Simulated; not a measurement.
**ZnSn2N3: what a guessed cell relaxes into**

The task: take a trial cell of ZnSn2N3 to zero force and stress.

Computed with an electronic-structure code (DFT PBE, scalar-relativistic, plane waves, PAW, unless a step's input says otherwise).

### Step 1. The system as given

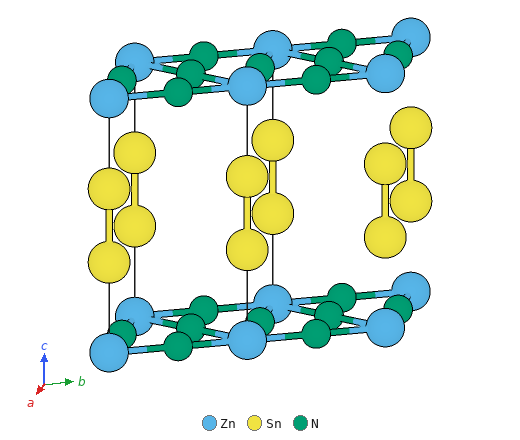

The starting structure, seen slightly off an axis (zinc blue, tin yellow, nitrogen teal). 1×2×1 cells are drawn. Atoms on the faces are drawn again on the opposite ones.

As a file:

```cif
data_structure
_symmetry_space_group_name_H-M 'P 1'
_symmetry_Int_Tables_number 1
_cell_length_a 3.9949
_cell_length_b 3.9949
_cell_length_c 7.1366
_cell_angle_alpha 90.000
_cell_angle_beta 90.000
_cell_angle_gamma 120.000
_cell_volume 98.64
loop_
_atom_site_label
_atom_site_type_symbol
_atom_site_fract_x
_atom_site_fract_y
_atom_site_fract_z
_atom_site_occupancy
Zn1 Zn 0.00000 0.00000 0.00000 1
Sn1 Sn 0.00000 0.00000 0.64416 1
Sn2 Sn 0.00000 0.00000 0.35584 1
N1 N 0.50000 0.00000 0.00000 1
N2 N 0.00000 0.50000 0.00000 1
N3 N 0.50000 0.50000 0.00000 1
```

The cell is invented: random cell by space group and Wyckoff sites (P6/mmm, No. 191). Lengths come from tabulated atomic sizes and are only a guess.

### Step 2. Probe: one point on a coarse mesh

input.yaml reads:

```yaml
crystal:
  lattice:
    - [3.99493161, 0.0, 0.0]
    - [-1.99746581, 3.45971226, 0.0]
    - [0.0, 0.0, 7.13662635]
  atoms:
    - { symbol: Zn, position: [0.0, 0.0, 0.0] }
    - { symbol: Sn, position: [0.0, 0.0, 0.64415848] }
    - { symbol: Sn, position: [0.0, 0.0, 0.35584152] }
    - { symbol: "N", position: [0.5, 0.0, 0.0] }
    - { symbol: "N", position: [0.0, 0.5, 0.0] }
    - { symbol: "N", position: [0.5, 0.5, 0.0] }
basis:
  ecutwfc: 420
kpoints:
  mp_grid: { grid: [6, 6, 4] }
hamiltonian:
  xc: pbe
scf:
  occupations: { method: gaussian, width: 0.1 }
  lower_state_search: "off"
output:
  forces: true
  stress: true
  eigenvalues: true
```

The run is started by

```console
> dft run input.yaml --threads 1 --pin off --max-ram 2560MiB --backend cpu --events-out ev --progress --plain --runs-dir out
```

Log, shortened:

```text
[...]
SCF converged after 9 iterations
Free energy (F): -16502.355641 eV
[...]
E sigma→0 (E₀):  -16502.339578 eV
Entropy (-TS):   -0.032125 eV (-5.354 meV/atom)
Fermi energy:    8.864597 eV
[...]
--- Forces (eV/Å), atoms counted from 1 ---
  atom   1  Zn     0.00000000     0.00000000     0.00000000
  atom   2  Sn    -0.00000000    -0.00000000    16.37924520
  atom   3  Sn     0.00000000     0.00000000   -16.37924520
  atom   4  N      0.00000000    -0.00000000     0.00000000
  atom   5  N     -0.00000000    -0.00000000     0.00000000
  atom   6  N      0.00000000    -0.00000000     0.00000000
[...]
--- Stress (GPa, compression-positive) ---
       11.285539      -0.000000      -0.000000
       -0.000000      11.285539      -0.000000
       -0.000000      -0.000000      69.915667
  P = ⅓ Tr σ = 30.8289 GPa (308.289 kbar)
--- Band table (eV; the first three rows and the last of 21) ---
[...]
```

Wall time 5.6 s (1 thread of Intel Xeon at 2.70GHz, shared host); peak memory 0.41 GiB.

The probe gives pressure 30.8 GPa, largest force 16.38 eV/Å, gap on this mesh none (metal). A cheap, loose relaxation comes first.

(Continued in part 2 of 3.)
